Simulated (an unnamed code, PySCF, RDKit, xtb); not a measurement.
# Which structure has the formula C2H7AlO2?, part 2 of 3

Given the formula C2H7AlO2 and nothing else, which arrangement of the atoms is the most stable in the gas at 298.15 K, and what are its properties?

xtb, the unnamed code and PySCF; isolated molecules. Earlier steps stand in the parts before.

### Step 6. After refinement

| label | spin | r2SCAN-D4/def2-SVP (kcal/mol) | PBE0-D3(BJ)/def2-SVP, relaxed (kcal/mol) | time |
| --- | --- | --- | --- | --- |
| c990a | singlet | 0.0 | 0.0 | 73 s |
| c133a | singlet | 5.8 | 7.3 | 1.9 min |
| c123a | singlet | 13.4 | 13.5 | 3.7 min |
| c123b | singlet | 13.3 | 13.8 | 2.2 min |

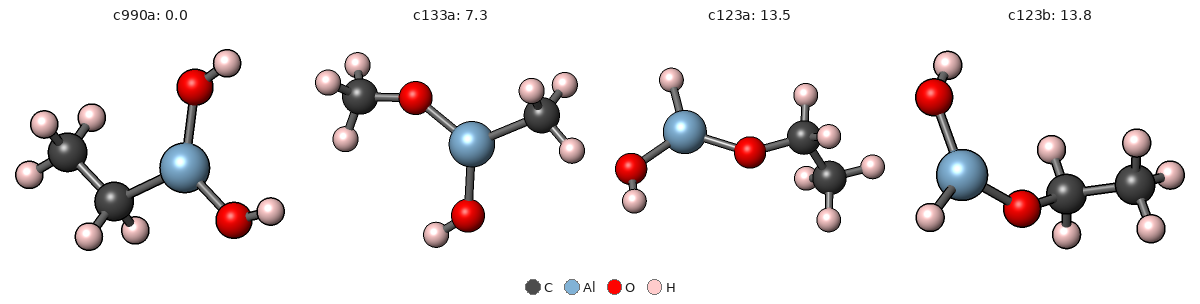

The relaxed structures, with energies at PBE0-D3(BJ)/def2-SVP in kcal/mol.

### Step 7. Are they minima? Harmonic frequencies

The lowest few in one piece go on as finalists (c123b drops out). Harmonic vibrations at PBE0-D3(BJ)/def2-SVP test each finalist and give the zero-point energy and the thermal terms. The first, c990a:

Contents of input.yaml:

```yaml
crystal:
  periodic: [false, false, false]
  atoms:
    - {symbol: C, position_ang: [0.375258, 0.373467, -0.989752]}
    - {symbol: C, position_ang: [1.398821, 0.525135, 0.134751]}
    - {symbol: Al, position_ang: [-1.364948, 1.185000, -0.685196]}
    - {symbol: O, position_ang: [-2.495048, 1.191715, -1.960782]}
    - {symbol: O, position_ang: [-1.698755, 1.852793, 0.846658]}
    - {symbol: H, position_ang: [0.768793, 0.783694, -1.937568]}
    - {symbol: H, position_ang: [0.196099, -0.695485, -1.209716]}
    - {symbol: H, position_ang: [1.032502, 0.097388, 1.080979]}
    - {symbol: H, position_ang: [2.353390, 0.026594, -0.102524]}
    - {symbol: H, position_ang: [1.626506, 1.583107, 0.339407]}
    - {symbol: H, position_ang: [-3.386560, 1.539099, -1.968718]}
    - {symbol: H, position_ang: [-2.497094, 2.280280, 1.155387]}
basis:
  gaussian: {orbitals: def2-SVP}
hamiltonian: {xc: {name: PBE0}, dispersion: d3bj}
scf: {lower_state_search: "off"}
phonons: {}
```

Run with:

```console
$ dft run input.yaml --threads 2 --pin off --max-ram 4350MiB --events-out events.jsonl --progress --plain --runs-dir runs
```

Output (excerpt; [...] marks lines left out):

```text
Warning: RAYON_NUM_THREADS=2 ignored (pool sized by the plan → 2); use --threads N
Functional definition: PBE0
  name "PBE0"
[...]
1155 factors; integrals over basis functions are off by at most 4.0e-4 eV
[...]
mean field -12865.30170360 eV, -472.7911171927 hartree, gradient 2.0e-6 eV, S^2 0.000000; 0 other end points of the search recorded, 0 dependent functions left out
[...]
Atom 11 at    -2.497094     2.280280     1.155387 Å, force     0.000302    -0.000480    -0.000720 eV/Å
Dipole moment:    -0.377658     0.166017     0.058494 e Å
Vibrations: 10.69 109.33 168.34 232.37 270.45 281.46 307.44 363.93 471.42 559.35 578.35 605.46 841.02 921.49 929.65 963.99 1058.50 1226.54 1240.73 1395.29 1424.99 1470.63 1478.55 3042.41 3046.87 3089.88 3128.96 3144.06 4001.94 4004.82 cm⁻¹, zero-point energy 2.502554 eV
Checks for a lower state left out: stability, starts, cluster_reference, orbital_swaps, neighbouring_geometries, increment
```

Run time: 4.6 min. Hardware: 2 threads of Intel Xeon at 2.50GHz (Skylake/Cascade Lake), shared host.

### Step 8. Zero-point energy and free-energy terms

At 298.15 K and 1 atm, ideal gas, rigid rotor and harmonic oscillator:

| label | SMILES | spin | point group | lowest mode (cm⁻¹) | zero-point (kcal/mol) | G − E (kcal/mol) |
| --- | --- | --- | --- | --- | --- | --- |
| c990a | C[CH2][Al]([OH])[OH] | singlet | C1 | 11 | 57.7 | 36.2 |
| c133a | C[O][Al]([CH3])[OH] | singlet | C1 | 10i | 57.3 | 36.5 |
| c123a | CC[O][AlH][OH] | singlet | C1 | 34 | 57.3 | 36.3 |

Chiral structures get −RT ln 2 for their mirror image.

c133a keeps an imaginary mode, a small one that points to a nearly free motion; the harmonic terms are rough for it.

### Step 9. Energies at the top level

Each finalist gets a single point at CCSD(T)/def2-SVP + MP2/def2-TZVPP - MP2/def2-SVP.

c990a, CCSD(T)/def2-SVP:

Contents of input.yaml:

```yaml
crystal:
  periodic: [false, false, false]
  atoms:
    - symbol: C
      position_ang: [0.375258, 0.373467, -0.989752]
    - symbol: C
      position_ang: [1.398821, 0.525135, 0.134751]
    - symbol: Al
      position_ang: [-1.364948, 1.185000, -0.685196]
    - symbol: O
      position_ang: [-2.495048, 1.191715, -1.960782]
    - symbol: O
      position_ang: [-1.698755, 1.852793, 0.846658]
    - symbol: H
      position_ang: [0.768793, 0.783694, -1.937568]
    - symbol: H
      position_ang: [0.196099, -0.695485, -1.209716]
    - symbol: H
      position_ang: [1.032502, 0.097388, 1.080979]
    - symbol: H
      position_ang: [2.353390, 0.026594, -0.102524]
    - symbol: H
      position_ang: [1.626506, 1.583107, 0.339407]
    - symbol: H
      position_ang: [-3.386560, 1.539099, -1.968718]
    - symbol: H
      position_ang: [-2.497094, 2.280280, 1.155387]
basis:
  gaussian:
    orbitals: def2-SVP
correlation:
  method: ccsd_t
  frozen_orbitals: {Al: 5, O: 1, C: 1, H: 0}
```

Run with:

```console
$ dft run input.yaml --threads 2 --pin off --max-ram 4350MiB --events-out events.jsonl --progress --plain --runs-dir runs
```

Output (excerpt; [...] marks lines left out):

```text
Warning: RAYON_NUM_THREADS=2 ignored (pool sized by the plan → 2); use --threads N
Functional definition: HF
  name "HF"
[...]
1076 factors; integrals over basis functions are off by at most 1.1e-3 eV
[...]
mean field -12825.28797162 eV, -471.3206396646 hartree, gradient 8.9e-7 eV, S^2 0.000000; 0 other end points of the search recorded, 0 dependent functions left out
9 core orbitals not correlated: weight in the atoms' cores, before any rotation towards them, 1.000 or more for the frozen orbitals, at most 0.000 for the correlated occupied ones
reference -12825.28797162 eV, -471.3206396646 hartree; 15, 15 occupied and 85, 85 virtual orbitals, 1076 factors
second order -19.80476432 eV of doubles, -0.00000000 eV of singles
cycle   1  -20.40481756 eV  change   -6.0e-1 eV  update   9.6e-2
[...]
cycle   9  -20.97559508 eV  change   -1.4e-6 eV  update   1.2e-5
perturbative correction -0.49134052 eV, -0.0180564312 hartree
Total energy: -12846.75490722 eV, -472.1095349972 hartree
```

Run time: 16 s. Hardware: 2 threads of Intel Xeon at 2.50GHz (Skylake/Cascade Lake), shared host; peak memory 0.53 GiB.

### Step 10. c990a at MP2/def2-TZVPP

Contents of input.yaml:

```yaml
crystal:
  periodic: [false, false, false]
  atoms:
    - {symbol: C, position_ang: [0.375258, 0.373467, -0.989752]}
    - {symbol: C, position_ang: [1.398821, 0.525135, 0.134751]}
    - {symbol: Al, position_ang: [-1.364948, 1.185000, -0.685196]}
    - {symbol: O, position_ang: [-2.495048, 1.191715, -1.960782]}
    - {symbol: O, position_ang: [-1.698755, 1.852793, 0.846658]}
    - {symbol: H, position_ang: [0.768793, 0.783694, -1.937568]}
    - {symbol: H, position_ang: [0.196099, -0.695485, -1.209716]}
    - {symbol: H, position_ang: [1.032502, 0.097388, 1.080979]}
    - {symbol: H, position_ang: [2.353390, 0.026594, -0.102524]}
    - {symbol: H, position_ang: [1.626506, 1.583107, 0.339407]}
    - {symbol: H, position_ang: [-3.386560, 1.539099, -1.968718]}
    - {symbol: H, position_ang: [-2.497094, 2.280280, 1.155387]}
basis:
  gaussian:
    orbitals: def2-TZVPP
correlation:
  method: mp2
  frozen_orbitals: {Al: 5, O: 1, C: 1, H: 0}
```

Run with:

```console
$ dft run input.yaml --threads 2 --pin off --max-ram 4350MiB --events-out events.jsonl --progress --plain --runs-dir runs
```

Output (excerpt; [...] marks lines left out):

```text
Warning: RAYON_NUM_THREADS=2 ignored (pool sized by the plan → 2); use --threads N
[... 2 set-up lines as earlier in the session ...]
[...]
1570 factors; integrals over basis functions are off by at most 1.1e-3 eV
[...]
mean field -12835.32797539 eV, -471.6896029977 hartree, gradient 8.1e-6 eV, S^2 0.000000; 0 other end points of the search recorded, 0 dependent functions left out
9 core orbitals not correlated: weight in the atoms' cores, before any rotation towards them, 1.000 or more for the frozen orbitals, at most 0.000 for the correlated occupied ones
reference -12835.32797539 eV, -471.6896029977 hartree; 15, 15 occupied and 240, 240 virtual orbitals, 1570 factors
second order -24.96026607 eV of doubles, -0.00000000 eV of singles
Total energy: -12860.28824146 eV, -472.6068758571 hartree
```

Run time: 12 s. Hardware: 2 threads of Intel Xeon at 2.50GHz (Skylake/Cascade Lake), shared host; peak memory 0.63 GiB.

### Step 11. c133a at CCSD(T)/def2-SVP

Contents of input.yaml:

```yaml
crystal:
  periodic: [false, false, false]
  atoms:
    - {symbol: C, position_ang: [0.115634, -0.584584, -1.553829]}
    - {symbol: C, position_ang: [-0.553112, 3.016518, 1.085883]}
    - {symbol: Al, position_ang: [-0.980583, 1.251969, 0.420095]}
    - {symbol: O, position_ang: [-0.011606, 0.563092, -0.792434]}
    - {symbol: O, position_ang: [-2.318098, 0.415653, 1.065674]}
    - {symbol: H, position_ang: [0.050148, -0.353379, -2.632855]}
    - {symbol: H, position_ang: [-0.662170, -1.343116, -1.334990]}
    - {symbol: H, position_ang: [1.096392, -1.065850, -1.384754]}
    - {symbol: H, position_ang: [-1.339133, 3.400126, 1.753485]}
    - {symbol: H, position_ang: [0.393001, 2.999997, 1.651352]}
    - {symbol: H, position_ang: [-0.418457, 3.732182, 0.259372]}
    - {symbol: H, position_ang: [-2.622432, -0.459802, 0.825495]}
basis:
  gaussian:
    orbitals: def2-SVP
correlation:
  method: ccsd_t
  frozen_orbitals: {Al: 5, O: 1, C: 1, H: 0}
```

Run with:

```console
$ dft run input.yaml --threads 2 --pin off --max-ram 4350MiB --events-out events.jsonl --progress --plain --runs-dir runs
```

Output (excerpt; [...] marks lines left out):

```text
Warning: RAYON_NUM_THREADS=2 ignored (pool sized by the plan → 2); use --threads N
[... 2 set-up lines as earlier in the session ...]
[...]
1075 factors; integrals over basis functions are off by at most 1.6e-3 eV
[...]
mean field -12825.06893129 eV, -471.3125900808 hartree, gradient 6.2e-7 eV, S^2 0.000000; 0 other end points of the search recorded, 0 dependent functions left out
9 core orbitals not correlated: weight in the atoms' cores, before any rotation towards them, 1.000 or more for the frozen orbitals, at most 0.000 for the correlated occupied ones
reference -12825.06893129 eV, -471.3125900808 hartree; 15, 15 occupied and 85, 85 virtual orbitals, 1075 factors
second order -19.62807175 eV of doubles, -0.00000000 eV of singles
cycle   1  -20.26112461 eV  change   -6.3e-1 eV  update   1.0e-1
[...]
cycle   9  -20.86090813 eV  change   -6.1e-6 eV  update   1.4e-5
perturbative correction -0.48623446 eV, -0.0178687869 hartree
Total energy: -12846.41607388 eV, -472.0970831014 hartree
```

Wall time 16 s (2 threads of Intel Xeon at 2.50GHz (Skylake/Cascade Lake), shared host); peak memory 0.53 GiB.

### Step 12. The ranking

Energies in kcal/mol from c990a; G adds the thermal terms to the CCSD(T)/def2-SVP + MP2/def2-TZVPP - MP2/def2-SVP energy. The columns left of the relaxed level are at the tight-binding geometries.

| label | SMILES | spin | GFN2-xTB | HF/STO-3G | r2SCAN-D4/def2-SVP | PBE0-D3(BJ)/def2-SVP | HF/def2-SVP | MP2/def2-SVP | CCSD(T)/def2-SVP + MP2/def2-TZVPP - MP2/def2-SVP | G | share at equilibrium | T1 |
| --- | --- | --- | --- | --- | --- | --- | --- | --- | --- | --- | --- | --- |
| c990a | C[CH2][Al]([OH])[OH] | singlet | 0.0 | 0.0 | 0.0 | 0.0 | 0.0 | 0.0 | 0.0 | 0.0 | 100.0 % | 0.012 |
| c133a | C[O][Al]([CH3])[OH] | singlet | 5.4 | -9.9 | 5.8 | 7.3 | 5.1 | 9.1 | 9.9 | 10.3 | < 0.1 % | 0.012 |
| c123a | CC[O][AlH][OH] | singlet | -15.0 | 1.4 | 13.4 | 13.5 | 10.0 | 14.1 | 17.0 | 17.2 | < 0.1 % | 0.013 |

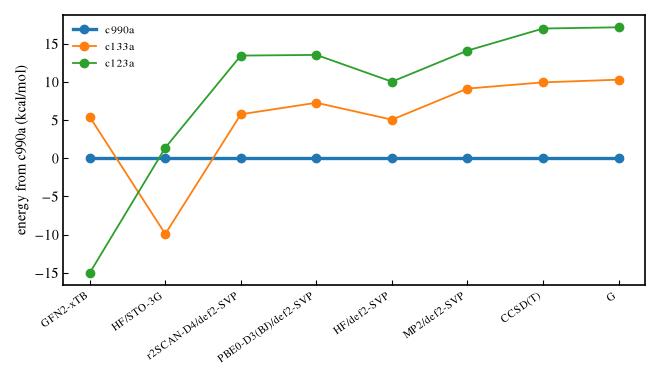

The finalists at each level, measured from c990a.

Lowest found: c990a, `C[CH2][Al]([OH])[OH]`, a singlet of point group C1. Bond lengths: C1–C2 1.528 Å, C1–Al3 1.944 Å, Al3–O4 1.704 Å, Al3–O5 1.704 Å, C1–H6 1.105 Å, C1–H7 1.106 Å, C2–H8 1.101 Å, C2–H9 1.103 Å, C2–H10 1.101 Å, O4–H11 0.957 Å, O5–H12 0.957 Å. Some angles: C2–C1–Al3 116.3°, C1–Al3–O4 118.6°, C1–Al3–O5 118.7°, O4–Al3–O5 122.8°, C1–C2–H8 111.8°, C1–C2–H9 112.1°, C1–C2–H10 111.7°, C2–C1–H6 110.8°, C2–C1–H7 110.5°, Al3–C1–H6 107.3°.

```xyz
12

C     0.3753    0.3735   -0.9898
C     1.3988    0.5251    0.1348
Al   -1.3649    1.1850   -0.6852
O    -2.4950    1.1917   -1.9608
O    -1.6988    1.8528    0.8467
H     0.7688    0.7837   -1.9376
H     0.1961   -0.6955   -1.2097
H     1.0325    0.0974    1.0810
H     2.3534    0.0266   -0.1025
H     1.6265    1.5831    0.3394
H    -3.3866    1.5391   -1.9687
H    -2.4971    2.2803    1.1554
```

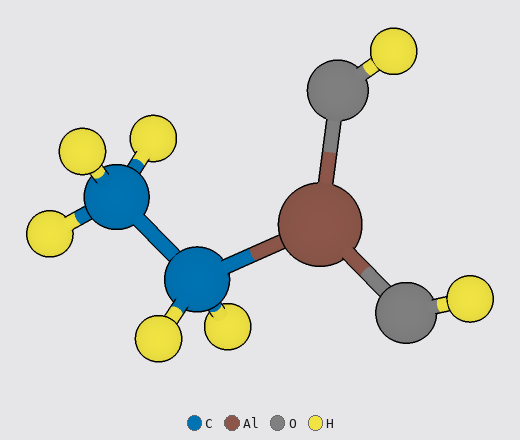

The lowest structure found, seen from a chosen angle (carbon blue, aluminium brown, oxygen grey, hydrogen yellow).

### Step 13. Density, orbitals and dipole (PBE0/def2-TZVPD)

Contents of input.yaml:

```yaml
crystal:
  periodic: [false, false, false]
  atoms:
    - {symbol: C, position_ang: [0.375258, 0.373467, -0.989752]}
    - {symbol: C, position_ang: [1.398821, 0.525135, 0.134751]}
    - {symbol: Al, position_ang: [-1.364948, 1.185000, -0.685196]}
    - {symbol: O, position_ang: [-2.495048, 1.191715, -1.960782]}
    - {symbol: O, position_ang: [-1.698755, 1.852793, 0.846658]}
    - {symbol: H, position_ang: [0.768793, 0.783694, -1.937568]}
    - {symbol: H, position_ang: [0.196099, -0.695485, -1.209716]}
    - {symbol: H, position_ang: [1.032502, 0.097388, 1.080979]}
    - {symbol: H, position_ang: [2.353390, 0.026594, -0.102524]}
    - {symbol: H, position_ang: [1.626506, 1.583107, 0.339407]}
    - {symbol: H, position_ang: [-3.386560, 1.539099, -1.968718]}
    - {symbol: H, position_ang: [-2.497094, 2.280280, 1.155387]}
basis:
  gaussian: {orbitals: def2-TZVPD}
hamiltonian: {xc: {name: PBE0}}
output: {forces: true, orbitals: {seedname: orbitals}}
```

Run with:

```console
$ dft run input.yaml --threads 2 --pin off --max-ram 4350MiB --events-out events.jsonl --progress --plain --runs-dir runs
```

Output (excerpt; [...] marks lines left out):

```text
Warning: RAYON_NUM_THREADS=2 ignored (pool sized by the plan → 2); use --threads N
[... 2 set-up lines as earlier in the session ...]
[...]
1367 factors; their error is unknown
[...]
mean field -12875.28654640 eV, -473.1580533974 hartree, gradient 2.8e-5 eV, S^2 0.000000; 0 other end points of the search recorded, 0 dependent functions left out
[...]
reference -12875.28659319 eV, -473.1580551170 hartree; 24, 24 occupied and 236, 236 virtual orbitals, 1367 factors
[...]
Atom 7 at     1.032502     0.097388     1.080979 Å, force     0.087457     0.105317    -0.244074 eV/Å
Atom 8 at     2.353390     0.026594    -0.102524 Å, force    -0.244086     0.117118     0.041693 eV/Å
Atom 9 at     1.626506     1.583107     0.339407 Å, force    -0.058588    -0.266702    -0.056789 eV/Å
Atom 10 at    -3.386560     1.539099    -1.968718 Å, force     0.149549    -0.038265     0.061257 eV/Å
Atom 11 at    -2.497094     2.280280     1.155387 Å, force     0.098163    -0.076823    -0.107627 eV/Å
Dipole moment:    -0.279066     0.124038     0.046367 e Å
```

It took 18 s on 2 threads of Intel Xeon at 2.50GHz (Skylake/Cascade Lake), shared host; peak memory 0.75 GiB.

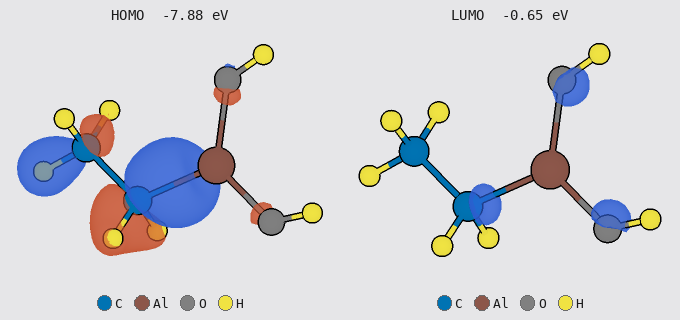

Frontier orbitals of this run, surfaces at ±0.2 Å^-3/2.

[end of part 2 of 3]
